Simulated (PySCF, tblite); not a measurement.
**C6H12OSeSi: geometry, infrared bands and NMR shifts**

Aim: predict the infrared bands and NMR shifts of C6H12OSeSi (`C1[SiH2]C[C@@H](OC2CC2)[Se]1`).

The runs use tblite 0.8.0 and PySCF 2.14.0, with density-fitted response routines of our own; the level of theory stands in each step. All values are computed, except where a source is named. Atoms are numbered from 0 throughout.

## Step 1: Starting geometry

21 atoms, charge 0, multiplicity 1; geometry from: force field or distance geometry start.

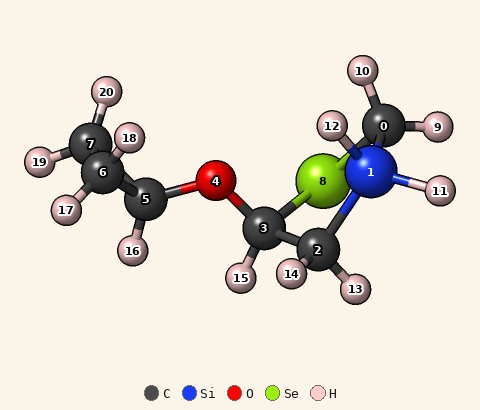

As it starts; carbon dark grey, silicon blue, oxygen red, selenium green, hydrogen pink, atoms numbered.

## Step 2: Optimising the geometry with GFN2-xTB

What the job is given:

```
{"job": {"kind": "relax", "xc": "GFN2-xTB", "basis": "xTB"}, "charge": 0, "multiplicity": 1}
C      2.459900     1.100600    -1.215500
Si     2.267500     1.015700     0.614300
C      1.551300    -0.659700     0.918100
C      0.529600    -0.945800    -0.143800
O     -0.551600    -0.117500    -0.166700
C     -1.798400    -0.735200    -0.117600
C     -2.764300     0.098500     0.703200
C     -2.996500    -0.094700    -0.746700
Se     1.567500    -0.562900    -1.756200
H      3.499700     1.084700    -1.559300
H      1.886900     1.985900    -1.607700
H      3.594500     1.174400     1.241100
H      1.340800     2.072900     1.055800
H      2.399300    -1.390500     0.876000
H      1.069500    -0.744900     1.935100
H      0.269900    -2.030100    -0.048400
H     -1.858100    -1.829500    -0.038700
H     -3.355200    -0.431400     1.485100
H     -2.412200     1.097800     1.044200
H     -3.867500    -0.767500    -0.980900
H     -2.842000     0.696100    -1.492000
```

Run with:

```console
OMP_NUM_THREADS=1 python probes_run.py task.json out
```

One launch serves the whole session: the jobs run in the order shown.

Log:

```text
step      E/eV     max force
  0    -758.31864    2.418
  1    -758.64246    1.372
  2    -758.75974    0.729
  3    -758.83490    0.536
  4    -758.88547    0.443
  5    -758.91360    0.358
  6    -758.93937    0.358
  7    -758.95894    0.304
  8    -758.97554    0.297
  9    -758.98975    0.235
 10    -759.00013    0.205
 11    -759.00630    0.190
 12    -759.01079    0.160
 13    -759.01546    0.155
 14    -759.02017    0.157
 15    -759.02416    0.138
 16    -759.02724    0.106
 17    -759.02970    0.092
 18    -759.03158    0.108
 19    -759.03284    0.075
 20    -759.03371    0.062
 21    -759.03448    0.072
 22    -759.03527    0.079
 23    -759.03599    0.075
 24    -759.03655    0.045
 25    -759.03698    0.040
 26    -759.03734    0.041
 27    -759.03764    0.038
 28    -759.03789    0.029
 29    -759.03810    0.026
 30    -759.03830    0.030
 31    -759.03853    0.040
 32    -759.03878    0.042
 33    -759.03907    0.045
 34    -759.03941    0.048
 35    -759.03983    0.056
 36    -759.04031    0.065
 37    -759.04082    0.053
 38    -759.04133    0.061
 39    -759.04188    0.060
 40    -759.04256    0.097
 41    -759.04347    0.118
 42    -759.04476    0.107
 43    -759.04660    0.104
 44    -759.04916    0.135
 45    -759.05235    0.152
 46    -759.05583    0.146
 47    -759.05938    0.138
 48    -759.06284    0.150
 49    -759.06392    0.255
 50    -759.06960    0.198
 51    -759.07420    0.149
 52    -759.08334    0.112
 53    -759.08803    0.165
 54    -759.09228    0.203
 55    -759.09835    0.191
 56    -759.10359    0.184
 57    -759.11021    0.152
 58    -759.11607    0.145
 59    -759.11476    0.313
 60    -759.12265    0.172
 61    -759.12578    0.111
 62    -759.12908    0.110
 63    -759.13464    0.194
 64    -759.13746    0.176
 65    -759.14378    0.168
 66    -759.14860    0.174
 67    -759.15210    0.168
 68    -759.15537    0.175
 69    -759.15821    0.131
 70    -759.16406    0.131
 71    -759.16685    0.115
 72    -759.17004    0.094
 73    -759.17173    0.083
 74    -759.17347    0.082
 75    -759.17523    0.083
 76    -759.17666    0.065
 77    -759.17762    0.065
 78    -759.17839    0.060
 79    -759.17920    0.064
 80    -759.18011    0.058
 81    -759.18081    0.055
 82    -759.18134    0.045
 83    -759.18182    0.053
 84    -759.18229    0.050
 85    -759.18272    0.047
 86    -759.18316    0.056
 87    -759.18371    0.051
 88    -759.18446    0.063
 89    -759.18528    0.064
 90    -759.18592    0.052
 91    -759.18639    0.043
 92    -759.18685    0.052
 93    -759.18741    0.053
 94    -759.18811    0.060
 95    -759.18882    0.053
 96    -759.18949    0.071
 97    -759.19022    0.075
 98    -759.19109    0.062
 99    -759.19201    0.072
100    -759.19286    0.054
101    -759.19359    0.062
102    -759.19429    0.065
103    -759.19502    0.050
104    -759.19569    0.056
105    -759.19621    0.042
106    -759.19656    0.035
107    -759.19675    0.029
108    -759.19685    0.018
109    -759.19691    0.017
110    -759.19697    0.019
111    -759.19702    0.025
112    -759.19708    0.022
113    -759.19714    0.018
114    -759.19722    0.018
115    -759.19730    0.021
116    -759.19741    0.024
117    -759.19754    0.026
118    -759.19768    0.026
119    -759.19782    0.024
120    -759.19797    0.024
121    -759.19812    0.026
122    -759.19827    0.023
123    -759.19846    0.028
124    -759.19871    0.032
125    -759.19902    0.035
126    -759.19933    0.034
127    -759.19965    0.032
128    -759.19997    0.032
129    -759.20027    0.032
130    -759.20052    0.043
131    -759.20072    0.036
132    -759.20089    0.027
133    -759.20104    0.025
134    -759.20115    0.021
135    -759.20121    0.016
136    -759.20125    0.014
137    -759.20129    0.012
138    -759.20132    0.012
139    -759.20135    0.009
```

Hardware: 1 thread of Arm Neoverse N1, shared host.

The steps of the relaxation: (not every step is listed)

```
step  energy from step 0 (eV)  largest force (eV/Å)
   0                   0.0000                2.4181
   1                  -0.3238                1.3718
   2                  -0.4411                0.7286
   3                  -0.5163                0.5359
   4                  -0.5668                0.4433
   5                  -0.5950                0.3582
   6                  -0.6207                0.3583
   7                  -0.6403                0.3036
   8                  -0.6569                0.2970
  20                  -0.7151                0.0624
  32                  -0.7201                0.0417
  44                  -0.7305                0.1346
  56                  -0.7850                0.1844
  68                  -0.8367                0.1748
  80                  -0.8615                0.0583
  92                  -0.8682                0.0524
 104                  -0.8771                0.0561
 116                  -0.8788                0.0242
 128                  -0.8813                0.0321
 134                  -0.8825                0.0210
 135                  -0.8826                0.0156
 136                  -0.8826                0.0144
 137                  -0.8827                0.0116
 138                  -0.8827                0.0124
 139                  -0.8827                0.0091
```

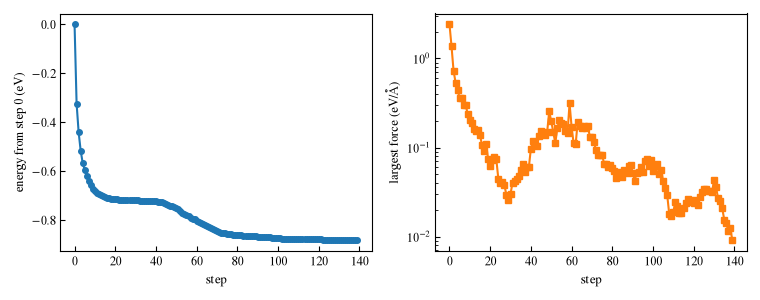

Energy and force, step by step.

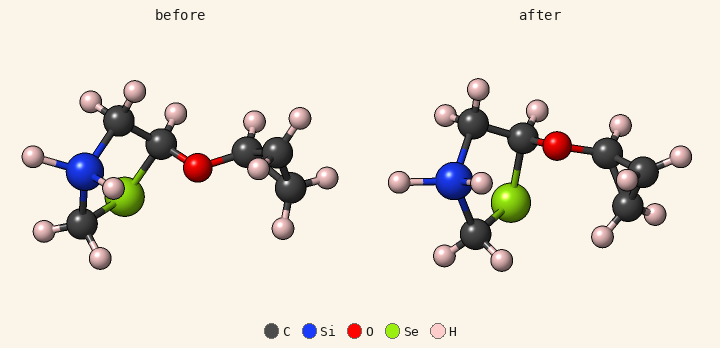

The geometry before (left) and after (right).

Close pairs (by a distance rule), those that changed most:

```
  bond  before (Å)  after (Å)  change (Å)
C0–Si1       1.842      1.915      +0.073
C3–Se8       1.955      2.013      +0.058
Si1–C2       1.847      1.904      +0.057
C7–H19       1.125      1.079      -0.047
C2–H14       1.129      1.089      -0.040
C0–H10       1.125      1.089      -0.036
C6–H17       1.114      1.079      -0.035
C6–H18       1.113      1.078      -0.035
```

The end geometry stands in the next job.

## Step 3: Infrared spectrum with GFN2-xTB

What the job is given:

```
{"job": {"kind": "ir", "xc": "GFN2-xTB", "basis": "xTB"}, "charge": 0, "multiplicity": 1}
C      1.674073     1.085538    -1.228182
Si     2.128064     1.026577     0.631631
C      1.832052    -0.819926     0.988484
C      0.599174    -1.173090     0.186032
O     -0.445268    -0.409935     0.681650
C     -1.712420    -0.720246     0.184353
C     -2.809917     0.249574     0.474264
C     -2.293465     0.105039    -0.927802
Se     0.991524    -0.693950    -1.729855
H      2.526259     1.288066    -1.874471
H      0.897923     1.815929    -1.453272
H      3.542240     1.358456     0.824279
H      1.236687     1.884686     1.409758
H      2.670384    -1.433138     0.659687
H      1.648443    -1.033545     2.040289
H      0.353959    -2.246289     0.179620
H     -1.929738    -1.786779     0.203810
H     -3.786094    -0.140824     0.716928
H     -2.539131     1.141171     1.017282
H     -2.905341    -0.388275    -1.666435
H     -1.688329     0.907904    -1.318521
```

Log:

```text
mode    cm-1     km/mol
  1      43.6      0.41
  2      59.1      2.08
  3      74.0      0.38
  4      85.2      1.88
  5     181.0      2.03
  6     243.1      2.80
  7     267.1      0.35
  8     287.3      3.44
  9     393.2      4.72
 10     444.1      3.49
 11     466.1     21.23
 12     498.9     23.13
 13     534.1      3.63
 14     551.0     22.61
 15     604.8     12.84
 16     663.4    114.43
 17     704.2     27.89
 18     709.4     57.47
 19     747.6    167.85
 20     761.1    116.09
 21     787.9     60.01
 22     796.7     91.06
 23     848.6      2.70
 24     877.4     12.83
 25     973.5     39.59
 26     983.3     77.73
 27    1001.3     17.30
 28    1031.9     18.20
 29    1048.7     48.08
 30    1064.2      4.91
 31    1080.2      3.03
 32    1085.1      3.93
 33    1103.3      6.78
 34    1139.4    125.93
 35    1144.2     20.63
 36    1148.3      7.34
 37    1172.3     71.01
 38    1239.1     38.40
 39    1256.6      6.32
 40    1290.3     36.07
 41    1357.4     30.52
 42    1416.5      0.25
 43    1427.6      5.71
 44    1450.3      4.07
 45    1471.4     16.77
 46    2253.4    339.31
 47    2284.8    264.68
 48    2837.4     60.66
 49    2968.1     36.53
 50    2970.7     21.23
 51    2988.2      9.22
 52    2993.0     42.84
 53    2999.3     13.83
 54    3092.5     15.09
 55    3095.1     16.02
 56    3105.6      4.45
 57    3121.7     42.29
```

Which atoms move in the most intense modes:

```
cm⁻¹  km/mol                                  atoms
 663   114.4            H11 38 %, H12 30 %, C2 11 %
 748   167.8            H12 40 %, H11 22 %, C2 11 %
 761   116.1  Si1 25 %, C2 23 %, H11 17 %, H12 11 %
 797    91.1            H14 16 %, C2 15 %, H13 11 %
 983    77.7             C5 29 %, H20 15 %, C6 14 %
1139   125.9   C3 24 %, H14 22 %, H13 17 %, O4 15 %
2253   339.3                               H11 97 %
2285   264.7                               H12 97 %
```

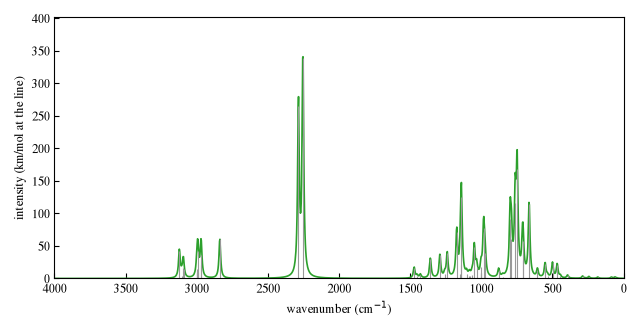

The infrared spectrum from these modes, unscaled. Lines are broadened to a width of 14 cm⁻¹ (Lorentzian).

## Step 4: Nuclear shieldings: PBE0/pcSseg-1

Same as in step 3 but for these lines:

```diff
@@ -1,2 +1,2 @@
-{"job": {"kind": "ir", "xc": "GFN2-xTB", "basis": "xTB"}, "charge": 0, "multiplicity": 1}
+{"job": {"kind": "nmr", "xc": "PBE0", "basis": "pcSseg-1"}, "charge": 0, "multiplicity": 1}
 C      1.674073     1.085538    -1.228182
```

Level: GIAO PBE0/pcSseg-1 NMR shielding, non-relativistic, gas phase.

Log:

```text
coarse grid: 79672 points
cycle   1  E = -3000.9334197069  dE =  2.114e-01  |g| = 8.826e-01  |ddm| = 4.291e+00
cycle   2  E = -3000.8766077091  dE =  5.681e-02  |g| = 9.092e-01  |ddm| = 1.181e+00
cycle   3  E = -3001.0085888820  dE = -1.320e-01  |g| = 2.435e-01  |ddm| = 9.174e-01
cycle   4  E = -3001.0191729868  dE = -1.058e-02  |g| = 6.028e-02  |ddm| = 2.578e-01
cycle   5  E = -3001.0199282636  dE = -7.553e-04  |g| = 1.742e-02  |ddm| = 6.674e-02
cycle   6  E = -3001.0199896852  dE = -6.142e-05  |g| = 3.968e-03  |ddm| = 1.807e-02
cycle   7  E = -3001.0199930480  dE = -3.363e-06  |g| = 1.684e-03  |ddm| = 5.722e-03
final grid: 167920 points
cycle   8  E = -3001.0200256957  dE =  1.011e-06  |g| = 2.623e-03  |ddm| = 5.441e-03
cycle   9  E = -3001.0200225907  dE =  3.105e-06  |g| = 4.283e-03  |ddm| = 7.361e-03
cycle  10  E = -3001.0200275927  dE = -5.002e-06  |g| = 2.594e-04  |ddm| = 4.620e-03
cycle  11  E = -3001.0200276055  dE = -1.283e-08  |g| = 3.794e-05  |ddm| = 2.151e-04
cycle  12  E = -3001.0200276058  dE = -2.619e-10  |g| = 8.610e-06  |ddm| = 3.870e-05
converged SCF energy = -3001.0200276058

GIAO shielding tensors (ppm)
atom      isotropic    diamagn.    paramagn.     s11        s22        s33       span
  0 C      180.647     251.907     -71.261    157.021    183.717    201.203     44.182
  1 Si     369.570     878.609    -509.039    286.242    396.689    425.779    139.537
  2 C      158.336     252.308     -93.972    135.117    149.267    190.625     55.508
  3 C       85.569     246.782    -161.213     51.332     92.596    112.779     61.447
  4 O      235.072     401.490    -166.418    211.007    223.976    270.232     59.226
  5 C      130.418     241.767    -111.349     82.719     99.796    208.740    126.020
  6 C      181.978     256.854     -74.876    152.833    176.056    217.045     64.212
  7 C      176.465     252.089     -75.625    143.519    173.086    212.789     69.270
  8 Se    1388.105    3000.908   -1612.803   1043.657   1091.170   2029.488    985.831
  9 H       29.882      29.216       0.666     23.097     26.620     39.928     16.831
 10 H       29.894      31.430      -1.535     22.983     27.637     39.064     16.080
 11 H       27.212      28.172      -0.960     23.061     24.492     34.082     11.021
 12 H       27.333      28.862      -1.529     23.557     25.174     33.266      9.709
 13 H       30.321      30.510      -0.189     25.514     27.190     38.259     12.745
 14 H       30.031      30.456      -0.425     25.008     27.053     38.032     13.024
 15 H       26.060      31.961      -5.901     21.989     24.911     31.280      9.291
 16 H       28.793      30.202      -1.409     22.788     27.193     36.399     13.611
 17 H       31.228      29.961       1.268     25.141     26.469     42.075     16.934
 18 H       31.120      32.198      -1.077     24.969     29.678     38.714     13.745
 19 H       31.097      30.524       0.573     25.406     26.831     41.054     15.648
 20 H       30.770      32.193      -1.422     25.188     29.863     37.260     12.072
```

Wall time 2.3 min (1 thread of Arm Neoverse N1, shared host); peak memory 1.1 GiB.

Shifts follow as δ = σ(reference) − σ, with reference shieldings (ppm) from runs at the same level and on the same kind of geometry: ¹H TMS 31.72, ¹³C TMS 186.9, ²⁹Si TMS 349.2, ¹⁷O H2O 336.1, ⁷⁷Se Me2Se 1758. The references are single molecules in the gas phase, so shifts against H2O, NH3, PH3, H3PO4 or CFCl3 are not on the usual liquid scales and can be off by tens of ppm.

```
atoms                                                environment  σ (ppm)  δ (ppm)
   C3                                  sp3 CH bonded to O and Se     85.6    101.4
   C5                                 three-membered-ring carbon    130.4     56.5
   C2                                       sp3 CH2 bonded to Si    158.3     28.6
   C7                                 three-membered-ring carbon    176.5     10.5
   C0                                sp3 CH2 bonded to Se and Si    180.6      6.3
   C6                                 three-membered-ring carbon    182.0      4.9
  H15                   hydrogen on an sp3 CH bonded to O and Se    26.06     5.66
  H11  hydrogen on a silicon bonded to 2 C, in a 5-membered ring    27.21     4.51
  H12  hydrogen on a silicon bonded to 2 C, in a 5-membered ring    27.33     4.38
  H16                   hydrogen on a three-membered-ring carbon    28.79     2.92
   H9                 hydrogen on an sp3 CH2 bonded to Se and Si    29.88     1.84
  H10                 hydrogen on an sp3 CH2 bonded to Se and Si    29.89     1.82
  H14                        hydrogen on an sp3 CH2 bonded to Si    30.03     1.69
  H13                        hydrogen on an sp3 CH2 bonded to Si    30.32     1.40
  H20                   hydrogen on a three-membered-ring carbon    30.77     0.95
  H19                   hydrogen on a three-membered-ring carbon    31.10     0.62
  H18                   hydrogen on a three-membered-ring carbon    31.12     0.60
  H17                   hydrogen on a three-membered-ring carbon    31.23     0.49
  Si1           silicon bonded to 2 C, 2 H, in a 5-membered ring    369.6    -20.4
   O4                                               ether oxygen    235.1    101.0
  Se8               selenium bonded to 2 C, in a 5-membered ring     1388      370
```

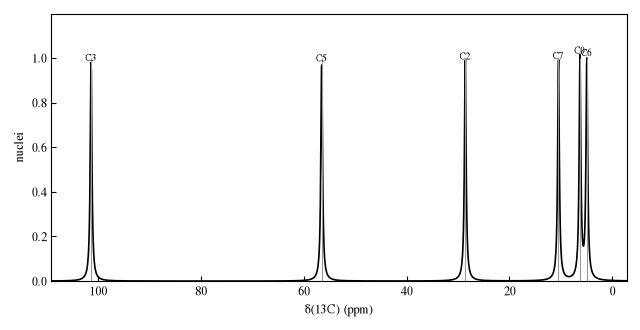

¹³C lines at the computed shifts, without couplings. Lines are broadened to a width of 0.39 ppm (Lorentzian).

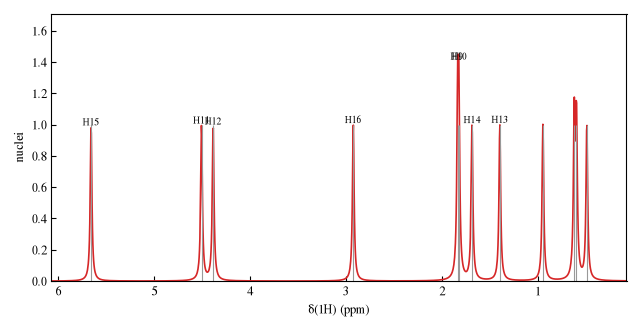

¹H lines at the computed shifts, without couplings. Lines are broadened to a width of 0.02 ppm (Lorentzian).

Charges from the same density, by scheme (e):

```
atoms  Mulliken    IAO  Hirshfeld  ESP fit
   C0     -0.58  -0.66      -0.18    -0.28
  Si1      0.71   0.76       0.33     0.34
   C2     -0.42  -0.55      -0.18    -0.28
   C3     -0.08   0.00       0.03    -0.05
   O4     -0.45  -0.36      -0.11    -0.23
   C5      0.06   0.06       0.02     0.12
   C6     -0.21  -0.30      -0.10    -0.47
   C7     -0.21  -0.30      -0.10    -0.15
  Se8     -0.10   0.06       0.01    -0.20
```

Hirshfeld charges:

C0 -0.18; Si1 0.33; C2 -0.18; C3 0.03; O4 -0.11; C5 0.02; C6 -0.10; C7 -0.10; Se8 0.01; H9 0.04; H10 0.03; H11 -0.08; H12 -0.08; H13 0.04; H14 0.04; H15 0.04; H16 0.04; H17 0.05; H18 0.05; H19 0.05; H20 0.04

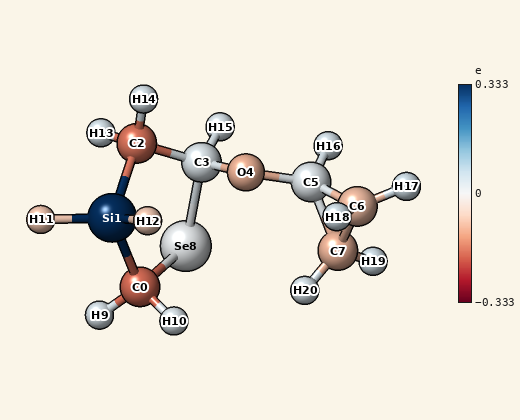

Hirshfeld charges, as colours on the atoms.

Mayer bond orders: C0–Si1 0.86, Si1–C2 0.89, C2–C3 1.00, C3–O4 0.91, O4–C5 0.91, C5–C6 0.98, C6–C7 0.97, C3–Se8 0.99, Se8–C0 1.01, C7–C5 0.96.

Ring of atoms C0, Si1, C2, C3, Se8: NICS(0) -7.0, NICS(1) -4.7, NICS(1)zz -4.8 ppm (means of both faces).

Ring of atoms C5, C6, C7: NICS(0) -39.1, NICS(1) -8.4, NICS(1)zz -20.2 ppm (means of both faces).

The two faces differ (NICS(1)zz -23.9 and -16.5 ppm).

In rings of three or four atoms NICS is ruled by the nearby σ bonds, so it says little on aromaticity.

The fields below are evaluated on a grid from the run's orbitals.

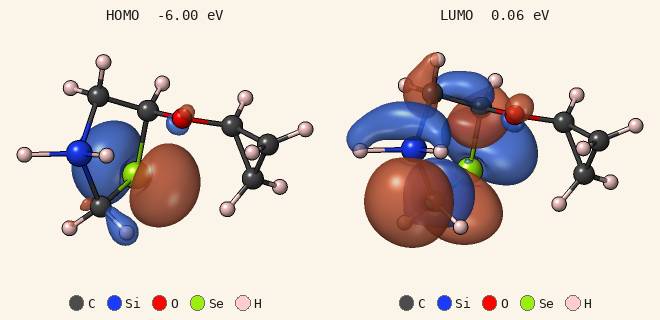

PBE0/pcSseg-1 orbitals near the gap, drawn at the value that encloses 70 % of each; the two colours are the two signs.

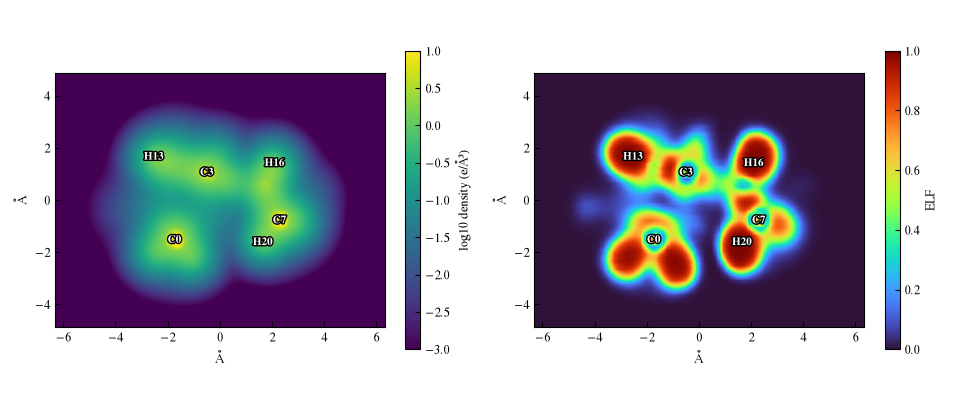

Density (left) and ELF (right) in a plane through or near 6 of the atoms.

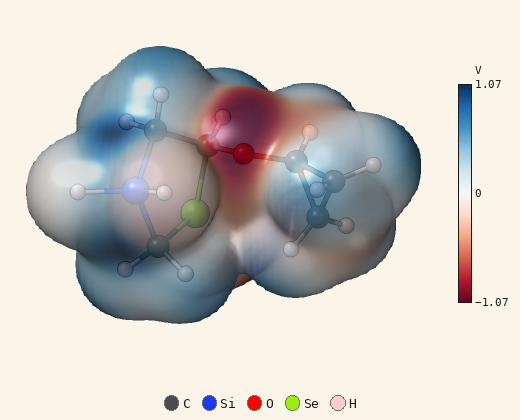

Electrostatic potential on the surface of density 0.002 e/bohr³; red is low, blue high. It runs from -1.07 V near O4 to 0.90 V near H12.

## Step 5: Outcome

```
                                 quantity                                                                       value
strongest single infrared mode (GFN2-xTB)                                                       2253 cm⁻¹, 339 km/mol
             zero-point energy (GFN2-xTB)                                                              101.8 kcal/mol
   ¹³C shifts against TMS (PBE0/pcSseg-1)                                       101.4, 56.5, 28.6, 10.5, 6.3, 4.9 ppm
    ¹H shifts against TMS (PBE0/pcSseg-1)  5.66, 4.51, 4.38, 2.92, 1.84, 1.82, 1.69, 1.40, 0.95, 0.62, 0.60, 0.49 ppm
  ²⁹Si shifts against TMS (PBE0/pcSseg-1)                                                                   -20.4 ppm
   ¹⁷O shifts against H2O (PBE0/pcSseg-1)                                                                   101.0 ppm
⁷⁷Se shifts against Me2Se (PBE0/pcSseg-1)                                                                     370 ppm
    surface potential, least and greatest                                                          -1.07 V and 0.90 V
```

In words: Relaxing lowered the energy by 0.883 eV in 139 steps; the close pair that moved most is C0–Si1, from 1.842 to 1.915 Å. All 57 modes are real, so the xTB geometry is a minimum. The strongest single mode, at 2253 cm⁻¹, moves mainly H11. Unscaled tight-binding wavenumbers are off by several per cent, some by more. Its intensities can rank the bands wrongly. H15 (hydrogen on an sp3 CH bonded to O and Se) lies farthest downfield among hydrogen, at 5.66 ppm; its carbon carries O, which withdraws density. At PBE0/pcSseg-1: The widest tensor belongs to Se8: span 986 ppm, with a paramagnetic part of -1613 ppm. Spin-orbit coupling is left out, which matters for shieldings and couplings at and beside the heavy atoms.
